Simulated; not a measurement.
BNH$_{5}$Cl: several calculations on one system

## 1. Relaxation

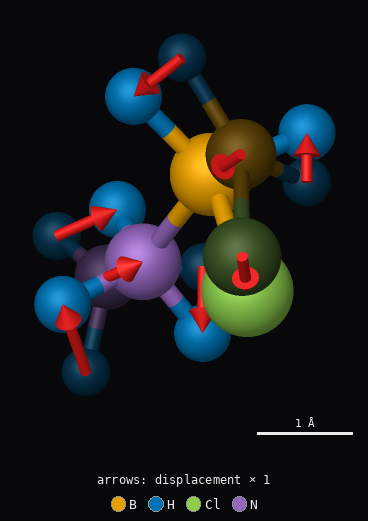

This is a relaxation of BNH$_{5}$Cl. The starting structure is drawn faded, the final one solid; red arrows show the displacements, at their true length. The two geometries are superimposed by the best rigid fit.

The picture is a ball-and-stick view, seen from a free direction.

The run was meant to prepare an end point of a later path (reaction) calculation, from a guessed geometry; whether the relaxed structure still is that end point isn't judged here.

Computed with RKS PBE-D4/def2-mTZVP. Settings: no spin polarisation; force threshold 0.03 eV/Å; at most 50 steps.

### Which element moves most?

Hydrogen: up to 1.00 Å, against 0.65 Å for chlorine.

### What did the optimiser do to the structure, and how much energy did it gain?

The largest move after the best rigid fit is that of an H atom, 1.00 Å. Largest moves by element: H 1.00 Å, Cl 0.65 Å, B 0.64 Å, N 0.51 Å. Among the contacts that change: B–N 2.736 → 1.633 Å, B–Cl 1.761 → 1.877 Å, B–H 1.194 → 1.209 Å, H–N 1.040 → 1.028 Å. New bonds form, among them: B–N (2.74 → 1.63 Å). Among the angles between lasting bonds that change: H–B–H 123.5° → 115.8°, H–B–Cl 118.8° → 112.0°, H–B–Cl 117.5° → 112.0°. The energy falls by 30.1 kcal/mol in 15 accepted moves (19 points after the start). The largest force component goes from 0.83 to 0.0026 eV/Å. The line search rejected the trial steps at points 9, 13, 15, 18 of the run, counted from 0.

## 2. Relaxation

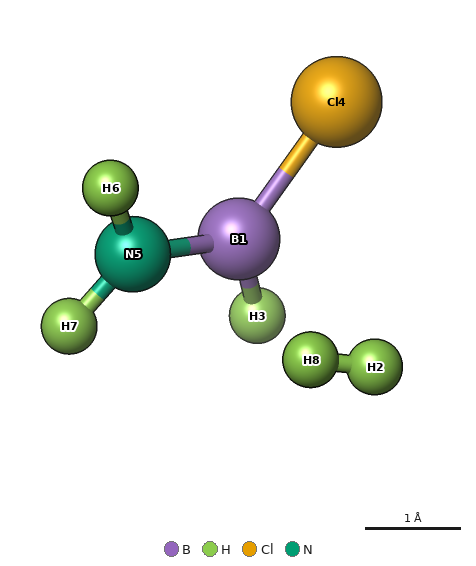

This is the input geometry for a relaxation of BNH$_{5}$Cl. Style: ball-and-stick. Shown from a free direction.

The run was meant to prepare an end point of a later path (reaction) calculation, from a guessed geometry; whether the relaxed structure still is that end point isn't judged here.

Method: RKS PBE-D4/def2-mTZVP.

The input:
```yaml
crystal:
  periodic: [false, false, false]
  atoms:
    - { symbol: B, position_ang: [-0.023322, -0.584081, -0.243883] }
    - { symbol: H, position_ang: [-0.29301, 0.427598, 1.918688] }
    - { symbol: H, position_ang: [1.037397, -0.040887, -0.284381] }
    - { symbol: Cl, position_ang: [-1.451498, 0.207772, -0.941375] }
    - { symbol: "N", position_ang: [-0.155629, -1.928008, 0.333005] }
    - { symbol: H, position_ang: [-1.028643, -2.448678, 0.328163] }
    - { symbol: H, position_ang: [0.652134, -2.454576, 0.652352] }
    - { symbol: H, position_ang: [-0.28553, -0.28424, 1.899731] }
basis:
  gaussian: { orbitals: def2-mTZVP }
hamiltonian:
  xc: pbe
  dispersion: d4
relax:
  f_tol: 0.03
  max_steps: 50
```

Launched with:
```bash
dft run input.yaml --threads 2 --pin off --max-ram 3072MiB --backend cpu --events-out ev --progress --plain --runs-dir out
```

Q: What does the optimiser find from here?

A: After 16 accepted moves (19 points after the start) the energy has fallen by 36.9 kJ/mol. The largest force component goes from 2.4 to 0.023 eV/Å. The line search rejected the trial steps at points 10, 12, 14 of the run, counted from 0. The forces were under the threshold at step 11 (counted from 0), but the run went on from there. H2 moves most after the best rigid fit: 1.10 Å. By element the largest moves are H 1.10 Å, B 0.42 Å, Cl 0.35 Å, N 0.21 Å. Some distances before and after: B1–N5 1.468 → 1.393 Å, H2–H8 0.712 → 0.751 Å, B1–Cl4 1.776 → 1.785 Å.

Final geometry:

```xyz
8

B     0.0425   -0.7673   -0.6115
H    -0.4605    0.5576    2.9937
H     1.1223   -0.3013   -0.8268
Cl   -1.3997    0.0660   -1.2527
N    -0.1087   -1.9396    0.1258
H    -1.0097   -2.3697    0.3259
H     0.6851   -2.4483    0.5061
H    -0.4194    0.0975    2.4019
```

The end point in the same view:

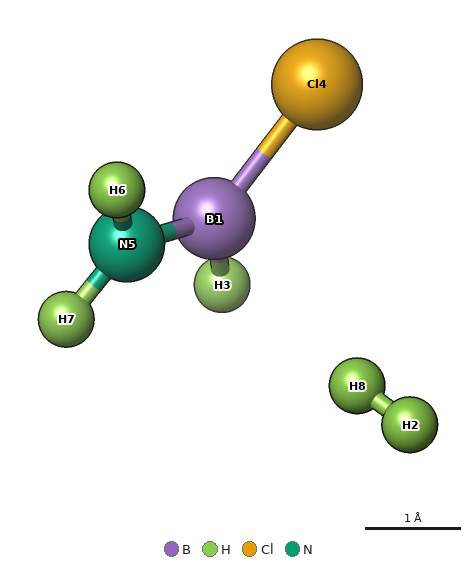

## 3. Path

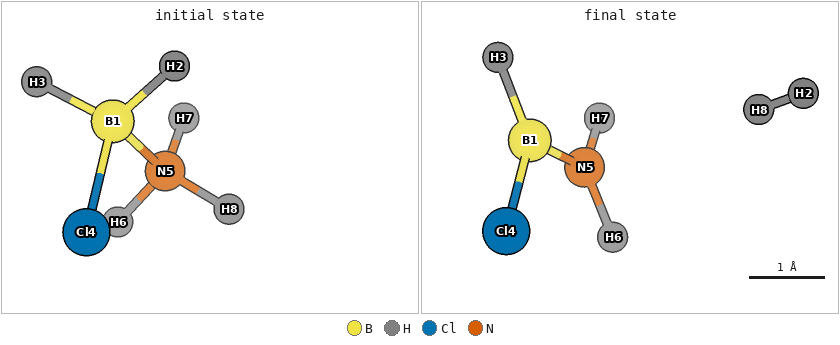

The two relaxed end points of a path for BNH$_{5}$Cl. A ball-and-stick model, seen from a free direction.

All numbers below come from RKS PBE-D4/def2-mTZVP.

Set-up: 9 movable images; climbing image; force threshold 0.05 eV/Å; iteration limit 60.

Start:
```xyz
8

B     0.0033   -0.1445    0.1694
H     0.1600    0.6157    1.0959
H     0.9365   -0.2447   -0.5922
Cl   -1.6113    0.1711   -0.7341
N    -0.2144   -1.6249    0.8237
H    -0.4028   -2.3188    0.0895
H     0.6076   -1.9339    1.3574
H    -1.0270   -1.6250    1.4527
```

End:
```xyz
8

B     0.0898   -0.7552   -0.5985
H    -0.8150    0.5524    2.9339
H     1.1064   -0.1473   -0.7619
Cl   -1.4107   -0.1426   -1.3460
N     0.0561   -1.9234    0.1596
H    -0.7877   -2.4711    0.3174
H     0.8872   -2.3096    0.5997
H    -0.6740    0.0917    2.3581
```

> Predict the minimum-energy path and its barrier.

The highest point, image 4, lies 42.2 kcal/mol above the start and 39.5 kcal/mol above the end; the end is at +2.7 kcal/mol relative to the start. Breaking: B1–H2 (1.21 → 1.39 at the top → 3.87 Å), N5–H8 (1.03 → 1.41 at the top → 3.07 Å). Forming: H2–H8 (2.56 → 1.00 at the top → 0.75 Å). The band converged in 13 iterations, with a climbing image at the top. At the top, the vibrational analysis gives one imaginary mode (1301i cm⁻¹), as a transition state must have.

Energies of the converged images:

```json
{"image": "0", "path (Å)": "0.00", "E (kcal/mol)": "0.0"}
{"image": "1", "path (Å)": "0.69", "E (kcal/mol)": "1.2"}
{"image": "2", "path (Å)": "1.37", "E (kcal/mol)": "2.6"}
{"image": "3", "path (Å)": "2.06", "E (kcal/mol)": "12.2"}
{"image": "4", "path (Å)": "2.75", "E (kcal/mol)": "42.2"}
{"image": "5", "path (Å)": "3.23", "E (kcal/mol)": "26.3"}
{"image": "6", "path (Å)": "3.72", "E (kcal/mol)": "10.5"}
{"image": "7", "path (Å)": "4.21", "E (kcal/mol)": "4.7"}
{"image": "8", "path (Å)": "4.69", "E (kcal/mol)": "3.1"}
{"image": "9", "path (Å)": "5.18", "E (kcal/mol)": "2.8"}
{"image": "10", "path (Å)": "5.66", "E (kcal/mol)": "2.7"}
```

The geometry at the top of the path:

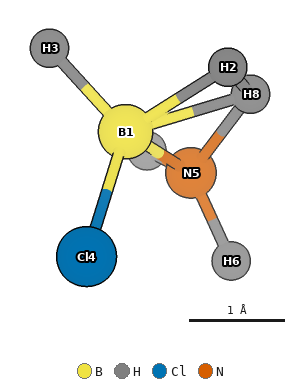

Wall time of the runs: PBE-D4/def2-mTZVP relaxation (2 runs, 8 atoms), 21 to 22 s each; PBE-D4/def2-mTZVP vibrational analysis, 28 s; PBE-D4/def2-mTZVP path search (8 atoms), 2 min. They ran on 2 threads of Arm Neoverse V1. This isn't a like-for-like benchmark. The hosts were shared, and the program was a development build.
